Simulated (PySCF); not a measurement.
Input

```
{"job": {"kind": "nmr", "xc": "PBE0", "basis": "pcSseg-1"}, "charge": 0, "multiplicity": 1}
O     -0.546828     1.327799    -0.161030
Si     1.043945     1.424763    -0.631951
O      1.660588    -0.119715    -0.620115
Si     0.978660    -1.583640    -0.224191
O     -0.606867    -1.295910     0.181272
Si    -1.558588     0.064397     0.210605
O     -2.260686     0.269596     1.679730
H      1.792310     2.264044     0.339517
H      1.128249     1.980408    -2.006728
H      1.040851    -2.493773    -1.396302
H      1.688353    -2.160684     0.947190
H     -2.659709    -0.037059    -0.760872
H     -1.690133     0.342514     2.450296
```

Run with:

```sh
OMP_NUM_THREADS=1 python cluster_run.py task.json out
```

Geometry: PBE0-D3(BJ)/def2-SVP.

All numbers below come from PBE0/pcSseg-1, SCF density, gas phase, non-relativistic (PySCF 2.14.0).

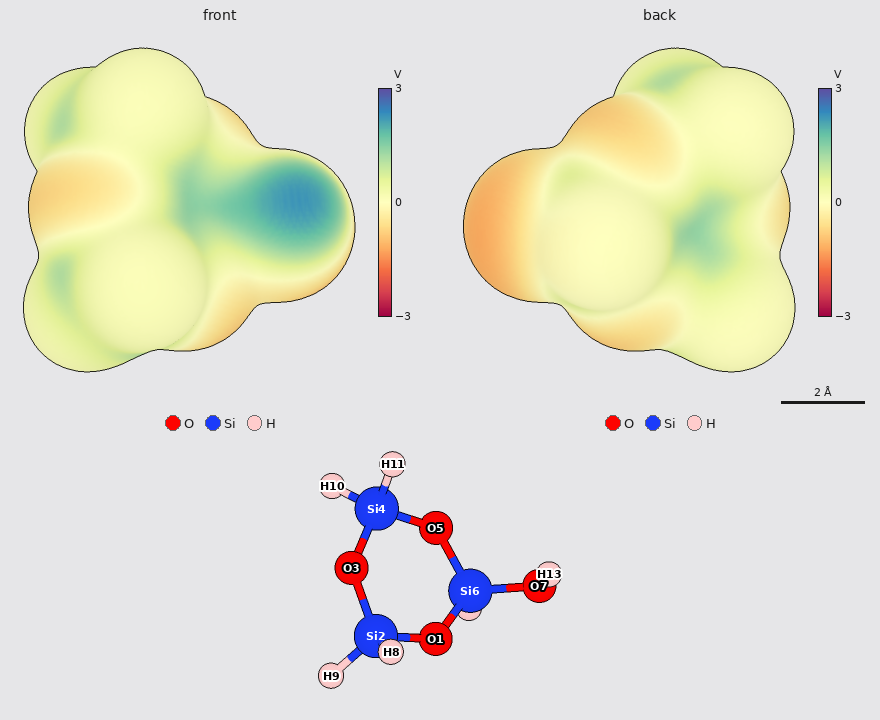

H6O4Si3 (SMILES O[SiH]1O[SiH2]O[SiH2]O1). The electrostatic potential painted on the density surface at 0.001 e/bohr³, seen from the front and from behind; the colour scale runs from red (negative) to blue (positive). The bare structure is drawn below in the same view.

Q: Which sites attract a positive test charge, and which a negative one?

A: A positive charge is drawn to the negative regions and a negative charge to the positive ones. The most negative region (about −1.2 V) lies over O7, the most positive (about +2.2 V) over H13. O7 is a likely acceptor of a hydrogen bond.

Timing: the PBE0/pcSseg-1 NMR shielding run behind this (13 atoms in its input) took 25 s of wall time on one thread of Arm Neoverse V1, with a peak memory of 0.92 GiB. The host was shared with other jobs, which can slow a run.
